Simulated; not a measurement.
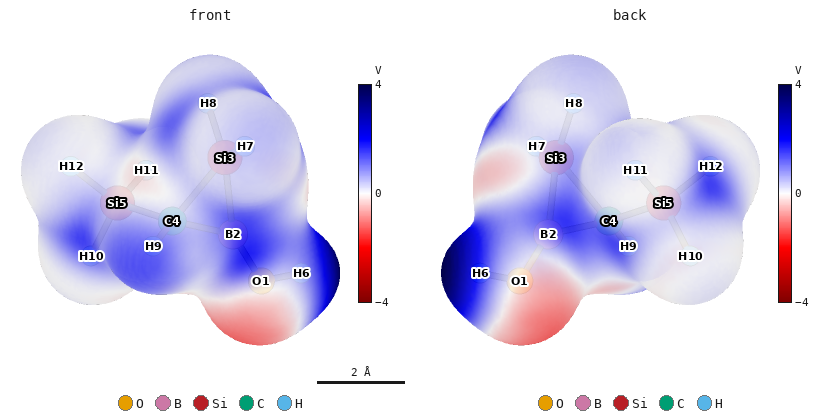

CH7BOSi2 (SMILES OB1[SiH2]C1[SiH3]). The electrostatic potential painted on the density surface at 0.004 e/bohr³, seen from the front and from behind; red is negative and blue positive.

Geometry: PBE0-D4/def2-TZVP.

Computed with RKS PBE0-D4/def2-TZVPP.

```xyz
12

O    -1.7574    1.6313    0.7630
B    -1.0423    0.5176    0.5537
Si   -0.7286   -1.4018    0.4393
C     0.4366    0.1150    0.5979
Si    1.3651    0.3810   -0.9925
H    -2.7056    1.4898    0.6985
H    -0.8682   -2.2588    1.6435
H    -0.5345   -2.2085   -0.7904
H     1.0707    0.3298    1.4596
H     1.8617    1.7788   -1.1108
H     0.4545    0.1156   -2.1407
H     2.5249   -0.5450   -1.0872
```

Which sites attract a positive test charge, and which a negative one?

A positive charge is drawn to the negative regions and a negative charge to the positive ones. The most negative region (about −1.2 V, or −28 kcal/mol for a unit charge) lies over O1, the most positive (about +3.8 V, or +88 kcal/mol for a unit charge) over H6. O1 is a likely acceptor of a hydrogen bond.

A run of the PBE0-D4/def2-TZVPP single point behind this (12 atoms in its input) needed 3.9 s (wall time) on 4 threads of Arm Neoverse V1. The command was `dft run in.yaml --threads 4 --pin off --events-out ev --progress --plain --max-ram 10444MiB`. The host was shared with other jobs. The program was a development build.
